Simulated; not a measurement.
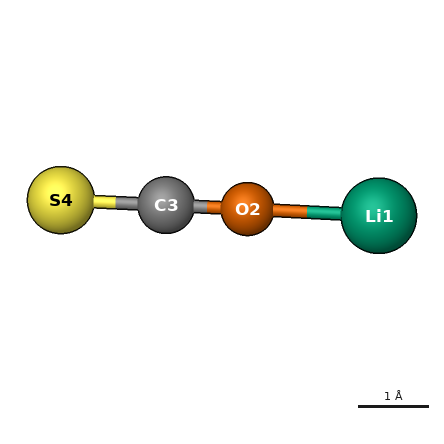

Figure made from data computed with an electronic-structure code.

Atoms carry their numbers in the input. State: charge +1, singlet. Geometry: a pair of rigid molecules at a changed separation.

List the bonds and their lengths.

| bond | length (Å) |
| --- | --- |
| Li1–O2 | 1.902 |
| O2–C3 | 1.178 |
| C3–S4 | 1.524 |

Time and hardware: the PBE-D4/def2-TZVPPD run behind this (4 atoms in its input) needed 1.1 s of wall time on 2 threads of Arm Neoverse V2. The host was shared, and the program was a development build.
